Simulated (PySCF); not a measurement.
C₄H₅N₂Si (SMILES [N]=CC1=CC=N[SiH2]1) (doublet)

```json
{"atom": "N", "x (Å)": "-2.8734", "y (Å)": "0.5288", "z (Å)": "-0.0304"}
{"atom": "C", "x (Å)": "-1.9917", "y (Å)": "-0.3219", "z (Å)": "-0.0790"}
{"atom": "C", "x (Å)": "-0.5480", "y (Å)": "-0.1327", "z (Å)": "-0.0277"}
{"atom": "C", "x (Å)": "0.3569", "y (Å)": "-1.1277", "z (Å)": "-0.0831"}
{"atom": "C", "x (Å)": "1.7241", "y (Å)": "-0.6332", "z (Å)": "-0.0080"}
{"atom": "N", "x (Å)": "1.9403", "y (Å)": "0.6179", "z (Å)": "0.0982"}
{"atom": "Si", "x (Å)": "0.4295", "y (Å)": "1.5042", "z (Å)": "0.1283"}
{"atom": "H", "x (Å)": "-2.2669", "y (Å)": "-1.3873", "z (Å)": "-0.1724"}
{"atom": "H", "x (Å)": "0.1490", "y (Å)": "-2.1841", "z (Å)": "-0.1728"}
{"atom": "H", "x (Å)": "2.5621", "y (Å)": "-1.3216", "z (Å)": "-0.0410"}
{"atom": "H", "x (Å)": "0.2932", "y (Å)": "2.3267", "z (Å)": "-1.0612"}
{"atom": "H", "x (Å)": "0.2262", "y (Å)": "2.1303", "z (Å)": "1.4231"}
```

Geometry: GFN2-xTB.

Computed with PySCF, UKS B3LYP, pcH-1 on C H N Si, non-relativistic, mean-field spin-orbit, GIAO.

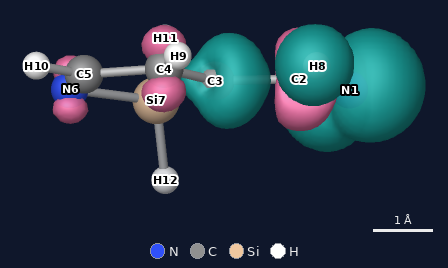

Figure 1. Isosurfaces of the spin density (α minus β) at +0.02 (teal) and −0.02 e/Å³ (pink), seen from one side.

> Which atoms carry the spin?

The unpaired spin (1 electron) lies mostly on N1 (about 0.8), H8 (about 0.1) and C3 (about 0.1), in electrons by Hirshfeld's partition.

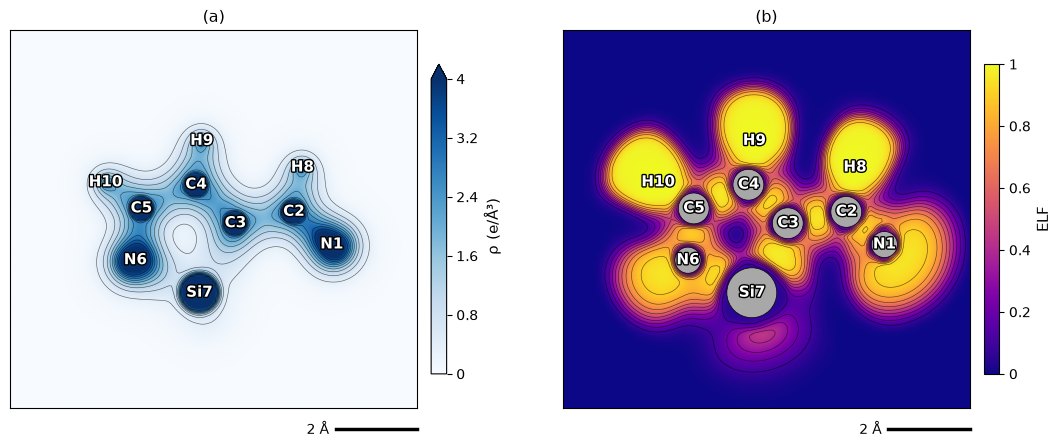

Figure 2. (a) electron density; (b) electron localisation function on the plane of atoms N1, C2 and H8. Grey discs cover the atomic cores in the ELF map.

> What does the map show?

- The section cuts through N, C, Si and H sites.
- C–N (1.23 Å): ρ is about 3.1 e/Å³ halfway; the ELF peaks at about 0.90 between the atoms; a multiple bond.
- C–C (1.35 Å): the density is about 2.3 e/Å³ at the midpoint; the ELF peaks at about 0.95 between the atoms, as expected for localised, covalent bonding.
- Si–N (1.75 Å): ρ at the midpoint is about 1.1 e/Å³; the ELF peaks at about 0.90 between the atoms: a shared but strongly polarised pair.
- C–Si (1.91 Å): ρ is about 0.9 e/Å³ halfway; the ELF peaks at about 0.95 between the atoms (localised, covalent bonding).
- C–H (1.08 Å): ρ at the midpoint is about 2.1 e/Å³; the ELF climbs to about 1 towards the hydrogen, as it does in any bond to H (an ordinary covalent bond to hydrogen).
- The ELF also peaks beside N6 and N1, away from the bonds: non-bonding electrons, paired or unpaired.

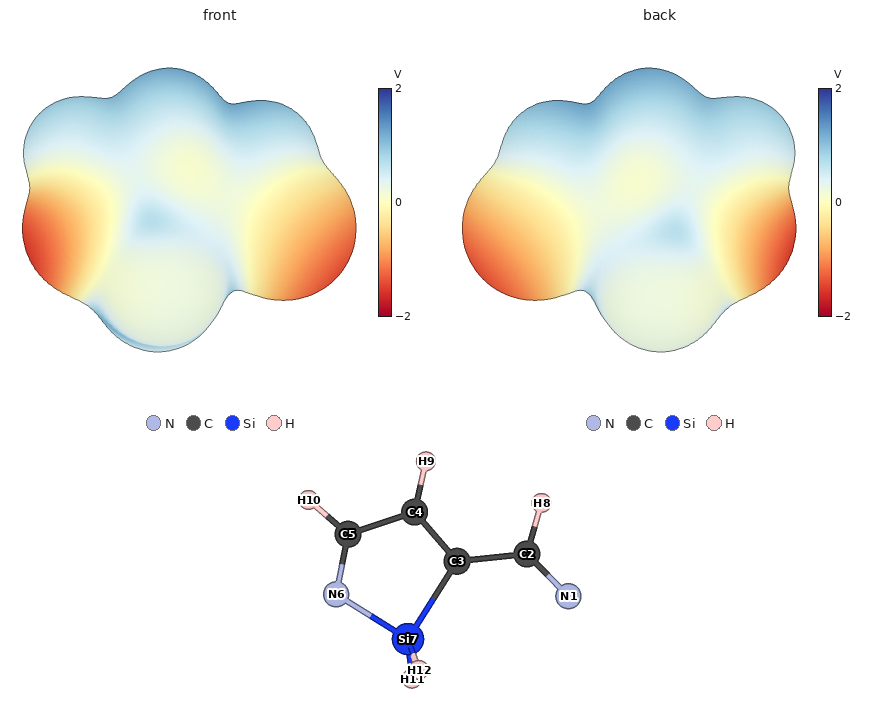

Figure 3. The molecular electrostatic potential painted on the density surface at 0.001 e/bohr³, seen from the front and from behind; red is negative and blue positive. The bare structure is drawn below in the same view.

> Where is the surface potential most negative and most positive?

The most negative region (about −1.5 V) lies over N6, the most positive (about +1.2 V) over H8 and H9. N6 is a likely acceptor of a hydrogen bond.

Cost: the PySCF run behind this (12 atoms in its input) took 58 s of wall time on one thread of Arm Neoverse V1, with a peak memory of 0.9 GiB. The host was shared with other jobs, which can slow a run.
